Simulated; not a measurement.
# Single-point calculation, with input and output: SiH2Se2

SiH2Se2, multiplicity 3, computed with r2SCAN/def2-SVP, UKS.

The geometry is that of the parent species in another charge or spin state. The geometry comes from this level: PBE0-D4/def2-TZVP.

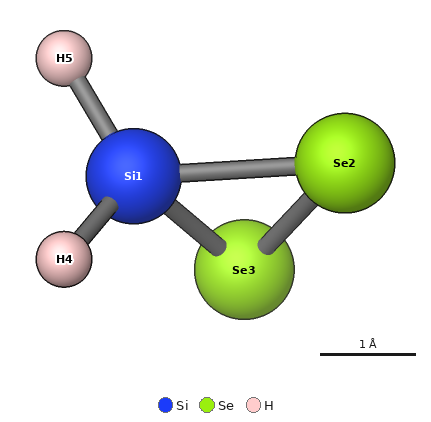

Fig. 1: The input geometry (ball-and-stick view, seen at a tilt; atoms are numbered from 1 in the order of the input). Bond lengths as drawn: H–Si 1.48 Å, Se–Se 2.42 Å and Se–Si 2.24 Å.

Input file:
```yaml
basis:
  gaussian: {orbitals: def2-SVP}
crystal:
  periodic: [false, false, false]
  atoms:
    - symbol: Si
      position_ang: [-0.285700, 0.210100, -0.219600]
    - symbol: Se
      position_ang: [0.766600, -0.161600, 1.722700]
    - symbol: Se
      position_ang: [1.269100, -1.400500, -0.298800]
    - symbol: H
      position_ang: [-1.702600, -0.198700, -0.321300]
    - symbol: H
      position_ang: [0.002500, 1.477000, -0.924400]
magnetization: {spin_polarized: true, initial_magnetization: 2}
hamiltonian: {xc: {name: r2SCAN}}
accuracy: high
output: {orbitals: {seedname: orbitals}}
```

Launched with:
```bash
dft run in.yaml --threads 1 --pin off --max-ram 2610MiB --events-out events.jsonl --progress --plain --runs-dir runs
```

The program's output:
```
Functional definition: r2SCAN
  name "r2SCAN"
  parameter k0 = 0.174
  parameter k1 = 0.065
  parameter a1 = 4.9479
  exchange = r2scan_x(k0 = k0, k1 = k1, a1 = a1)
  correlation = r2scan_c
1728 factors; integrals over basis functions are off by at most 7.6e-9 eV
mean field evaluation 1: about -138588.9158 eV, gradient 7.5e0 eV
mean field evaluation 2: about -138589.1799 eV, gradient 3.6e0 eV
mean field evaluation 4: about -138589.2608 eV, gradient 4.1e-1 eV
mean field evaluation 8: about -138589.2564 eV, gradient 2.6e-2 eV
mean field evaluation 16: about -138589.2564 eV, gradient 2.5e-5 eV
mean field -138589.25642852 eV, -5093.0612345761 hartree, gradient 5.5e-8 eV, S^2 2.009738; 0 other end points of the search recorded, 0 dependent functions left out
reference -138589.25643013 eV, -5093.0612346353 hartree; 43, 41 occupied and 49, 51 virtual orbitals, 1728 factors
Total energy: -138589.25643013 eV, -5093.0612346353 hartree
```

Key numbers:

```json
{"quantity": "outcome", "value": "converged"}
{"quantity": "total energy", "value": "−5093.061235 hartree"}
{"quantity": "basis functions", "value": "92"}
{"quantity": "⟨S²⟩", "value": "2.010"}
{"quantity": "SCF solution under orbital rotations", "value": "stable"}
{"quantity": "HOMO (either spin)", "value": "−3.50 eV"}
{"quantity": "LUMO (either spin)", "value": "−4.76 eV"}
{"quantity": "hardware", "value": "1 thread of Arm Neoverse V1, 24 GiB of memory available, shared host"}
{"quantity": "wall time", "value": "37 s"}
{"quantity": "peak memory", "value": "0.41 GiB"}
```
